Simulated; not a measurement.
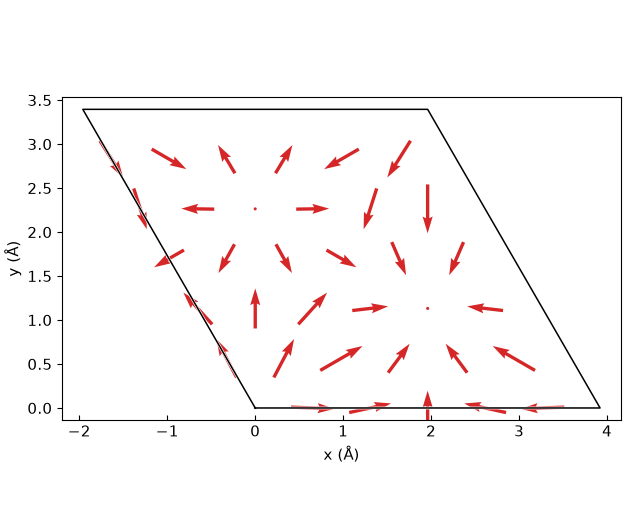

Si on a two-dimensional sheet of SiGe of the honeycomb type (8 atoms of substrate and one adsorbate in a 2 × 2 cell). Si is moved over the surface cell; relaxed at each place: the height of the adsorbate's atoms; substrate rigid; the origin of the map has the adsorbate above Si1. Places are given modulo a cell vector. The map is drawn in real space over the plane of the surface. Grid: 6 × 6 points; 10 points were computed and 26 follow by symmetry. Places are given in fractions of the 1 × 1 surface cell. Theory: DFT PBE+D3(BJ), scalar-relativistic, plane waves, PAW. Settings: cutoff 420 eV, k-mesh 6×6×1, gaussian smearing 0.1 eV, spin-polarised.

Drawn: arrows along the force (downhill), their lengths compressed, the outline of one cell of the plane.

The arrows alone are given. Where is the energy lowest?

The arrows converge at a sixfold hollow (Ge–Ge–Ge–Si–Si–Si), (4/6, 2/6) of the cell vectors (read from the interpolated surface).

The energy map of the same scan:

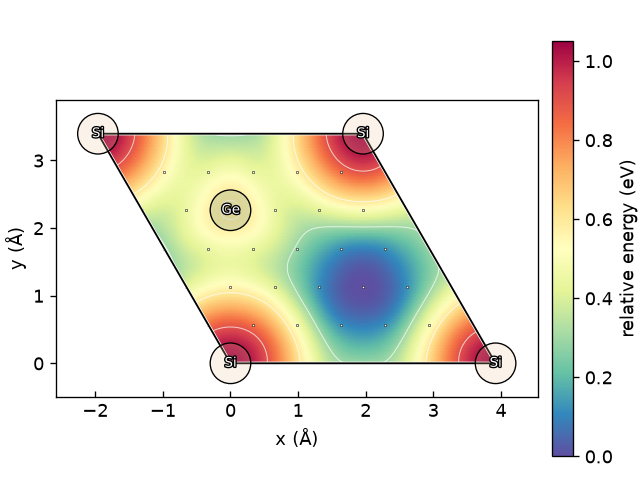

Energies are in eV, from the lowest grid point; between grid points the surface is interpolated.

PAW datasets: the set soft_1.

Cost: a run of the calculation behind this (9 atoms in its input) took 56 min on 2 threads of Intel Xeon Platinum 8259CL (Skylake/Cascade Lake). The command was `dft run input.yaml --threads 2 --pin off --max-ram 6144MiB --backend cpu --events-out ev --progress --plain --runs-dir out`. The host was shared, and the program was a development build.
